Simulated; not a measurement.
Geometry optimisation.

Program: an electronic-structure code.

```
crystal:
  lattice:
    - [-1.3630424499, 1.3630424499, 2.0736702451]
    - [1.3630424499, -1.3630424499, 2.0736702451]
    - [1.3630424499, 1.3630424499, -2.0736702451]
  atoms:
    - { symbol: Re, position: [0.0, 0.0, 0.0] }
basis:
  ecutwfc: 500
kpoints:
  mp_grid: { grid: [8, 8, 8] }
hamiltonian:
  xc: r2scan
scf:
  occupations: { method: gaussian, width: 0.1 }
  lower_state_search: "off"
output:
  forces: true
  stress: true
  eigenvalues: true
relax:
  adjacent_minimum: "off"
  f_tol: 0.04
  max_steps: 70
  cell: { stress_tol: 0.4 }
```

### How does the optimisation go?

The optimisation met its thresholds at geometry 4, counting the start as the first. The energy fell by about 74 meV/atom from the first step to the last. All forces vanish by symmetry, so only the cell moves. The volume shrinks from 15.41 to 14.73 Å³ per atom (−4.4 %), overshooting to 14.35 at step 2, as the pressure goes from −15 GPa to about 0 GPa.

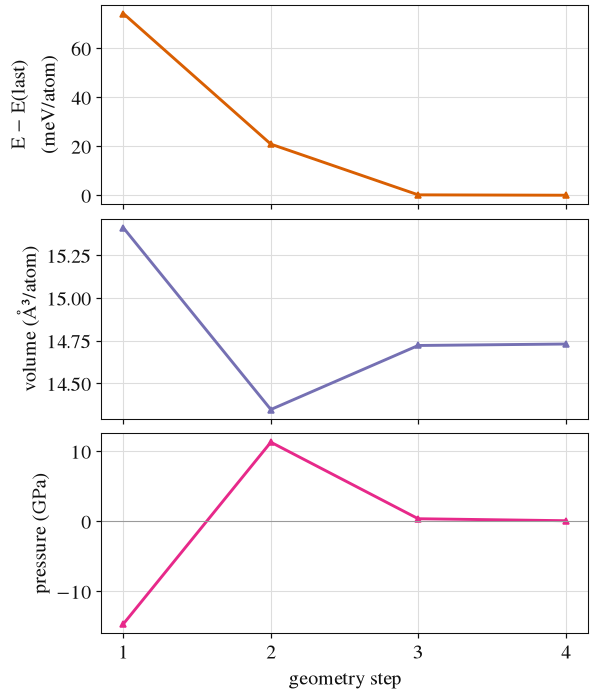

History of the run, step by step. Atoms and cell relax. A closing SCF on a freshly chosen basis isn't drawn.

Timing: the r2SCAN cell relaxation behind this took 9 s (wall time) on one thread (processor not recorded). The program was a development build.
